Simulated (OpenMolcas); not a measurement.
## BF: single-point calculation (part 1 of 2)

- system: BF (13768-60-0), SMILES [B]F
- method: HF/def2-TZVPPD, RHF (OpenMolcas 26.06)

A bond length was changed on purpose from its optimised value.

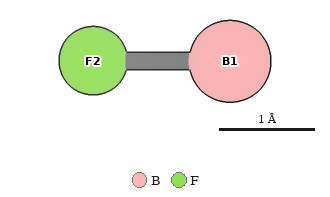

The structure (ball-and-stick view, seen on its broad side; atoms are numbered from 1 in the order of the input). Bond lengths as drawn: B–F 1.45 Å.

The input
```
>>> EXPORT MOLCAS_PRINT=2

&GATEWAY
  BASLIB
  $CurrDir
  BASISSET
  B.def2-TZVPPD....
  B1 0.000000 0.000000 -0.198860 angstrom
  End of Basis
  BASISSET
  F.def2-TZVPPD....
  F2 0.000000 0.000000 1.253740 angstrom
  End of Basis

&SEWARD

&SCF
  PRORBITALS
  1
```

Run as:
```bash
export MOLCAS_MEM=1860
pymolcas step1.inp > step1.log
```

Output
```
--- Start Module: gateway ---

                                              &GATEWAY

                       available to each process: 1.9 GB of memory, 1 thread

 Basis Set     1 Label: B.DEF2-TZVPPD....
 Basis set is read from library:.
 basistype.tbl is not found

 Basis Set     2 Label: F.DEF2-TZVPPD....
 Basis set is read from library:.
 basistype.tbl is not found

++    Symmetry information:
      ---------------------

                    Character Table for C1

                             E
                    a        1  x, y, xy, Rz, z, xz, Ry, yz, Rx, I
--

++    Basis set information:
      ----------------------

      Basis set label: B.DEF2-TZVPPD.........

      Electronic valence basis set:
      ------------------
      Associated Effective Charge   5.000000 au
      Associated Actual Charge      5.000000 au
      Nuclear Model: Point charge

      Shell  nPrim  nBasis  Cartesian Spherical Contaminant
         s      12       6        X
         p       6       3        X
         d       3       3                 X
         f       1       1                 X

      Basis set label: F.DEF2-TZVPPD.........

      Electronic valence basis set:
      ------------------
      Associated Effective Charge   9.000000 au
      Associated Actual Charge      9.000000 au
      Nuclear Model: Point charge

      Shell  nPrim  nBasis  Cartesian Spherical Contaminant
         s      12       6        X
         p       7       4        X
         d       3       3                 X
         f       1       1                 X
--

++    Molecular structure info:
      -------------------------

                    ************************************************
                    **** Cartesian Coordinates / bohr, angstrom ****
                    ************************************************

     Center  Label                x              y              z                     x              y              z
        1      B1               0.000000       0.000000      -0.375791              0.000000       0.000000      -0.198860
        2      F2               0.000000       0.000000       2.369225              0.000000       0.000000       1.253740
--

            Nuclear Potential Energy             16.39334605 au

--- Stop Module: gateway /rc=_RC_ALL_IS_WELL_ ---

--- Start Module: seward ---

                                              &SEWARD

                       available to each process: 1.9 GB of memory, 1 thread

               SEWARD will generate:
                  Multipole Moment integrals up to order  2
                  Kinetic Energy integrals
                  Nuclear Attraction integrals (point charge)
                  One-Electron Hamiltonian integrals
                  Velocity integrals
                  Orbital angular momentum around (  0.0000   0.0000   1.3621 )
                  Velocity quadrupole around (  0.0000   0.0000   1.3621 )
                  Two-Electron Repulsion integrals

                   Integrals are discarded if absolute value <: 1.00E-14
                   Integral cutoff threshold is set to       <: 1.00E-16

            Nuclear Potential Energy             16.39334605 au

      Basis set specifications :
      Symmetry species         a
      Basis functions           77

--- Stop Module: seward /rc=_RC_ALL_IS_WELL_ ---

--- Start Module: scf ---

                                                &SCF

                       available to each process: 1.9 GB of memory, 1 thread

++    Input section:
      --------------

      Header of the integral files:

      Cartesian coordinates in angstrom:
      -----------------------------------------------------
      No.  Label        X            Y            Z
      -----------------------------------------------------
       1   B1         0.00000000   0.00000000  -0.19886000
       2   F2         0.00000000   0.00000000   1.25374000
      -----------------------------------------------------
      Nuclear repulsion energy =   16.39334605
--

++    Orbital specifications:
      -----------------------

      Symmetry species               1
                                     a
      Frozen orbitals                0
      Occupied orbitals              7
      Secondary orbitals            70
      Deleted orbitals               0
      Total number of orbitals      77
      Number of basis functions     77
--

      Molecular charge                           0.000

++    Optimization specifications:
      ----------------------------

      SCF Algorithm: Conventional
      Minimized density differences are used
      Number of density matrices in core                 5
      Maximum number of NDDO SCF iterations            400
      Maximum number of HF SCF iterations              400
      Threshold for SCF energy change             1.00E-09
      Threshold for density matrix                1.00E-04
      Threshold for Fock matrix                   1.50E-04
      Threshold for linear dependence             1.00E-09
      Threshold at which DIIS is turned on        1.50E-01
      Maximum depth in the DIIS procedure                5
      Maximum depth in the BFGS Hessian update          30
      Threshold at which QNR/C2DIIS is turned on  7.50E-02
      Threshold for Norm(delta) (QNR/C2DIIS)      1.00E-03
      All orbitals punched on: SCFORB
--

      Input vectors read from INPORB
      Orbital file label: *Guess orbitals

++ Convergence information
                                   SCF        iterations: Energy and convergence statistics

Iter     Tot. SCF        One-elec.       Two-elec.     Energy      Max Dij or  Max Fij      DNorm      TNorm      AccCon     Time
         Energy          Energy          Energy        Change      Delta Norm                                                in Sec.
   1  -124.031886842  -204.981901734    64.556668840   0.00E+00    9.74E-02*   1.42E-01*    3.75E+00   7.83E+01   None         0.
   2  -124.122273938  -203.932490865    63.416870875  -9.04E-02*   5.88E-02*   3.94E-02*    6.03E-01   7.78E+01   EDIIS        0.
   3  -124.129578904  -205.064449408    64.541524453  -7.30E-03*   1.84E-02*   1.50E-02*    2.41E-01   7.84E+01   c2DIIS       0.
   4  -124.134252256  -204.527721428    64.000123120  -4.67E-03*   9.84E-03*   2.76E-03*    5.12E-02   7.81E+01   QNRc2DIIS    0.
   5  -124.134506013  -204.561572964    64.033720899  -2.54E-04*   9.27E-03*   2.12E-03*    1.85E-02   7.81E+01   QNRc2DIIS    0.
   6  -124.134573605  -204.521161882    63.993242225  -6.76E-05*   1.45E-03*   1.08E-03*    4.70E-03   7.81E+01   QNRc2DIIS    0.
   7  -124.134581665  -204.540877298    64.012949582  -8.06E-06*   4.24E-04    9.87E-05     6.31E-04   7.81E+01   QNRc2DIIS    0.
   8  -124.134581943  -204.541320848    64.013392854  -2.78E-07*   4.19E-05    2.32E-05     4.44E-04   7.81E+01   QNRc2DIIS    0.
   9  -124.134581946  -204.541189801    64.013261803  -3.69E-09*   8.58E-06    2.12E-06     6.98E-05   7.81E+01   QNRc2DIIS    0.
  10  -124.134581947  -204.541203042    64.013275044  -1.43E-10    1.64E-06    4.41E-07     7.28E-06   7.81E+01   QNRc2DIIS    0.

       Convergence after  10 Iterations
--

 *****************************************************************************************************************************
 *                                             SCF/KS-DFT Program, Final results                                             *
 *                                                       Final Results                                                       *
 *****************************************************************************************************************************

::    Total SCF energy                               -124.1345819466
      One-electron energy                            -204.5412030422
      Two-electron energy                              64.0132750440
      Nuclear repulsion energy                         16.3933460515
      Kinetic energy (interpolated)                   123.7870464956
      Virial theorem                                    1.0028075268
      Total spin, S(S+1)                                0.0000000000
      Total spin, S                                     0.0000000000
      Max non-diagonal density matrix element           0.0000015805
      Max non-diagonal Fock matrix element              0.0000001503

      All orbitals with orbital energies smaller than  E(LUMO)+0.5 are printed

++    Molecular orbitals:
      -------------------

      Title: SCF orbitals

      Molecular orbitals for symmetry species 1: a

          Orbital            1         2         3         4         5         6         7         8         9        10
          Energy          -26.3308   -7.7545   -1.6086   -0.7753   -0.6790   -0.6790   -0.4302    0.0572    0.0575    0.0575
          Occ. No.          2.0000    2.0000    2.0000    2.0000    2.0000    2.0000    2.0000    0.0000    0.0000    0.0000

        1 B1     1s         0.0000    0.4968   -0.0195    0.0545   -0.0000   -0.0000   -0.0877   -0.0199   -0.0000    0.0000
        2 B1     1s        -0.0001    0.5862   -0.0378    0.1125    0.0000   -0.0000   -0.1861   -0.0494   -0.0000    0.0000
        3 B1     1s         0.0002    0.0133    0.0657   -0.2203    0.0000    0.0000    0.3537    0.2584    0.0000   -0.0000
        4 B1     1s        -0.0060   -0.0009    0.0090   -0.1113   -0.0000   -0.0000    0.4811   -1.1919   -0.0000    0.0000
        5 B1     1s         0.0029    0.0014    0.0185   -0.0189   -0.0000    0.0000    0.2049    2.6380    0.0000   -0.0000
        6 B1     1s        -0.0003   -0.0005   -0.0036    0.0079    0.0000   -0.0000    0.0021   -2.8304   -0.0000    0.0000
        7 B1     2px       -0.0000   -0.0000    0.0000   -0.0000    0.0734   -0.0033   -0.0000   -0.0000   -0.0562   -0.2798
        8 B1     2px        0.0000   -0.0000   -0.0000    0.0000    0.0525   -0.0024    0.0000   -0.0000   -0.0485   -0.2416
        9 B1     2px        0.0000   -0.0000    0.0000   -0.0000   -0.0053    0.0002    0.0000   -0.0000   -0.1093   -0.5446
       10 B1     2py       -0.0000   -0.0000    0.0000   -0.0000    0.0033    0.0734   -0.0000   -0.0000    0.2798   -0.0562
       11 B1     2py        0.0000   -0.0000   -0.0000    0.0000    0.0024    0.0525    0.0000   -0.0000    0.2416   -0.0485
       12 B1     2py       -0.0000   -0.0000    0.0000   -0.0000   -0.0002   -0.0053    0.0000   -0.0000    0.5446   -0.1093
       13 B1     2pz        0.0002    0.0037    0.0609   -0.1335    0.0000    0.0000   -0.2247   -0.0619   -0.0000    0.0000
       14 B1     2pz       -0.0034    0.0007    0.0173   -0.0462   -0.0000   -0.0000   -0.1853   -0.3984   -0.0000    0.0000
       15 B1     2pz        0.0014    0.0000    0.0042    0.0078   -0.0000    0.0000   -0.0574   -0.0701    0.0000    0.0000
       16 B1     3d2-       0.0000   -0.0000    0.0000    0.0000   -0.0000   -0.0000    0.0000    0.0000    0.0000   -0.0000
       17 B1     3d2-      -0.0000   -0.0000    0.0000   -0.0000    0.0000    0.0000   -0.0000    0.0000   -0.0000    0.0000
       18 B1     3d2-       0.0000    0.0000   -0.0000   -0.0000   -0.0000   -0.0000    0.0000   -0.0000    0.0000   -0.0000
       19 B1     3d1-      -0.0000   -0.0000    0.0000   -0.0000    0.0011    0.0232   -0.0000    0.0000   -0.0075    0.0015
       20 B1     3d1-       0.0000   -0.0000   -0.0000    0.0000    0.0009    0.0194    0.0000   -0.0000    0.0213   -0.0043
       21 B1     3d1-      -0.0000   -0.0000   -0.0000   -0.0000   -0.0002   -0.0053    0.0000    0.0000   -0.1876    0.0377
       22 B1     3d0        0.0003    0.0010    0.0175   -0.0272   -0.0000   -0.0000   -0.0223   -0.0093   -0.0000    0.0000
       23 B1     3d0       -0.0010    0.0006    0.0067   -0.0135   -0.0000   -0.0000   -0.0265   -0.1135   -0.0000    0.0000
       24 B1     3d0        0.0005   -0.0002    0.0006    0.0029   -0.0000    0.0000   -0.0035    0.0644    0.0000   -0.0000
       25 B1     3d1+       0.0000   -0.0000    0.0000   -0.0000    0.0232   -0.0011   -0.0000    0.0000    0.0015    0.0075
       26 B1     3d1+       0.0000   -0.0000   -0.0000    0.0000    0.0194   -0.0009    0.0000   -0.0000   -0.0043   -0.0213
       27 B1     3d1+       0.0000   -0.0000   -0.0000   -0.0000   -0.0053    0.0002    0.0000    0.0000    0.0377    0.1876
       28 B1     3d2+       0.0000   -0.0000    0.0000    0.0000    0.0000    0.0000   -0.0000   -0.0000   -0.0000   -0.0000
       29 B1     3d2+      -0.0000    0.0000   -0.0000   -0.0000   -0.0000   -0.0000   -0.0000   -0.0000   -0.0000   -0.0000
       30 B1     3d2+       0.0000   -0.0000   -0.0000   -0.0000   -0.0000    0.0000    0.0000   -0.0000   -0.0000   -0.0000
       31 B1     4f3-       0.0000    0.0000    0.0000    0.0000    0.0000   -0.0000    0.0000    0.0000    0.0000   -0.0000
       32 B1     4f2-       0.0000    0.0000   -0.0000    0.0000    0.0000    0.0000    0.0000    0.0000   -0.0000    0.0000
       33 B1     4f1-      -0.0000   -0.0000    0.0000    0.0000    0.0006    0.0129   -0.0000    0.0000   -0.0046    0.0009
       34 B1     4f0        0.0002    0.0004    0.0055   -0.0066   -0.0000   -0.0000   -0.0026   -0.0103   -0.0000    0.0000
       35 B1     4f1+       0.0000   -0.0000   -0.0000    0.0000    0.0129   -0.0006    0.0000    0.0000    0.0009    0.0046
       36 B1     4f2+      -0.0000   -0.0000   -0.0000    0.0000   -0.0000   -0.0000    0.0000   -0.0000    0.0000    0.0000
       37 B1     4f3+      -0.0000   -0.0000    0.0000    0.0000   -0.0000    0.0000    0.0000    0.0000    0.0000    0.0000
       38 F2     1s         0.4258   -0.0001   -0.1022   -0.0209    0.0000   -0.0000    0.0077   -0.0042   -0.0000    0.0000
       39 F2     1s         0.6512   -0.0003   -0.2546   -0.0530   -0.0000   -0.0000    0.0195   -0.0110    0.0000    0.0000
       40 F2     1s         0.0234    0.0002    0.3564    0.0864    0.0000    0.0000   -0.0280    0.0223    0.0000   -0.0000
       41 F2     1s        -0.0104    0.0014    0.5162    0.1097   -0.0000   -0.0000   -0.0521   -0.0164   -0.0000    0.0000
       42 F2     1s         0.0096   -0.0033    0.2042    0.1111    0.0000    0.0000   -0.0233    0.3174    0.0000   -0.0000
       43 F2     1s        -0.0021   -0.0012   -0.0128    0.0008    0.0000    0.0000   -0.0079    0.3731    0.0000   -0.0000
       44 F2     2px       -0.0000   -0.0000   -0.0000    0.0000    0.4786   -0.0217    0.0000    0.0000    0.0251    0.1251
       45 F2     2px       -0.0000   -0.0000   -0.0000    0.0000    0.4206   -0.0191    0.0000    0.0000    0.0195    0.0974
       46 F2     2px       -0.0000    0.0000    0.0000   -0.0000    0.2466   -0.0112   -0.0000    0.0000    0.0360    0.1792
       47 F2     2px       -0.0000    0.0000    0.0000    0.0000    0.0232   -0.0011   -0.0000   -0.0000   -0.0385   -0.1920
       48 F2     2py        0.0000    0.0000    0.0000    0.0000    0.0217    0.4786    0.0000    0.0000   -0.1251    0.0251
       49 F2     2py       -0.0000   -0.0000   -0.0000    0.0000    0.0191    0.4206    0.0000    0.0000   -0.0974    0.0195
       50 F2     2py        0.0000    0.0000    0.0000   -0.0000    0.0112    0.2466   -0.0000    0.0000   -0.1792    0.0360
       51 F2     2py        0.0000    0.0000    0.0000    0.0000    0.0011    0.0232   -0.0000   -0.0000    0.1920   -0.0385
       52 F2     2pz       -0.0009   -0.0006   -0.0329    0.4218   -0.0000   -0.0000    0.1487    0.0210    0.0000   -0.0000
       53 F2     2pz        0.0011   -0.0001   -0.0397    0.3691   -0.0000   -0.0000    0.1346    0.0259    0.0000   -0.0000
       54 F2     2pz       -0.0037    0.0030   -0.0081    0.1837   -0.0000   -0.0000    0.0828   -0.2986   -0.0000    0.0000
       55 F2     2pz       -0.0001    0.0004    0.0036    0.0071   -0.0000   -0.0000    0.0174   -0.0046    0.0000    0.0000
       56 F2     3d2-       0.0000    0.0000   -0.0000    0.0000   -0.0000   -0.0000    0.0000   -0.0000   -0.0000    0.0000
       57 F2     3d2-       0.0000    0.0000   -0.0000    0.0000    0.0000    0.0000   -0.0000   -0.0000   -0.0000    0.0000
       58 F2     3d2-      -0.0000   -0.0000   -0.0000   -0.0000    0.0000    0.0000    0.0000    0.0000    0.0000   -0.0000
       59 F2     3d1-      -0.0000    0.0000   -0.0000   -0.0000   -0.0001   -0.0027   -0.0000    0.0000   -0.0021    0.0004
       60 F2     3d1-       0.0000   -0.0000    0.0000    0.0000   -0.0008   -0.0166    0.0000    0.0000   -0.0047    0.0010
       61 F2     3d1-       0.0000   -0.0000   -0.0000    0.0000   -0.0005   -0.0103    0.0000    0.0000   -0.0131    0.0026
       62 F2     3d0        0.0000    0.0002    0.0012   -0.0046   -0.0000   -0.0000   -0.0009   -0.0006   -0.0000    0.0000
       63 F2     3d0       -0.0001   -0.0004    0.0084   -0.0198    0.0000    0.0000   -0.0038    0.0076    0.0000   -0.0000
       64 F2     3d0        0.0011   -0.0014    0.0012   -0.0108    0.0000    0.0000   -0.0005    0.1093    0.0000   -0.0000
       65 F2     3d1+      -0.0000   -0.0000    0.0000   -0.0000   -0.0027    0.0001   -0.0000    0.0000    0.0004    0.0021
       66 F2     3d1+       0.0000   -0.0000   -0.0000    0.0000   -0.0166    0.0008   -0.0000    0.0000    0.0010    0.0047
       67 F2     3d1+       0.0000   -0.0000   -0.0000    0.0000   -0.0103    0.0005    0.0000    0.0000    0.0026    0.0131
       68 F2     3d2+       0.0000   -0.0000   -0.0000    0.0000    0.0000    0.0000   -0.0000    0.0000   -0.0000    0.0000
       69 F2     3d2+      -0.0000   -0.0000    0.0000   -0.0000   -0.0000    0.0000    0.0000   -0.0000    0.0000    0.0000
       70 F2     3d2+       0.0000    0.0000    0.0000    0.0000    0.0000   -0.0000    0.0000    0.0000    0.0000    0.0000
       71 F2     4f3-      -0.0000    0.0000    0.0000    0.0000    0.0000    0.0000   -0.0000   -0.0000   -0.0000    0.0000
       72 F2     4f2-       0.0000   -0.0000   -0.0000   -0.0000   -0.0000   -0.0000    0.0000    0.0000   -0.0000    0.0000
       73 F2     4f1-       0.0000    0.0000   -0.0000   -0.0000    0.0001    0.0027    0.0000   -0.0000    0.0005   -0.0001
       74 F2     4f0        0.0000   -0.0000   -0.0015    0.0032   -0.0000   -0.0000    0.0008   -0.0006   -0.0000    0.0000
       75 F2     4f1+      -0.0000   -0.0000    0.0000   -0.0000    0.0027   -0.0001   -0.0000   -0.0000   -0.0001   -0.0005
       76 F2     4f2+       0.0000   -0.0000   -0.0000   -0.0000   -0.0000   -0.0000    0.0000    0.0000    0.0000   -0.0000
       77 F2     4f3+       0.0000    0.0000   -0.0000   -0.0000   -0.0000   -0.0000    0.0000    0.0000   -0.0000   -0.0000
```

Cost: the OpenMolcas run behind this (2 atoms in its input) took 2.3 s on one thread of Arm Neoverse V2. The host was shared, so the time is rough.
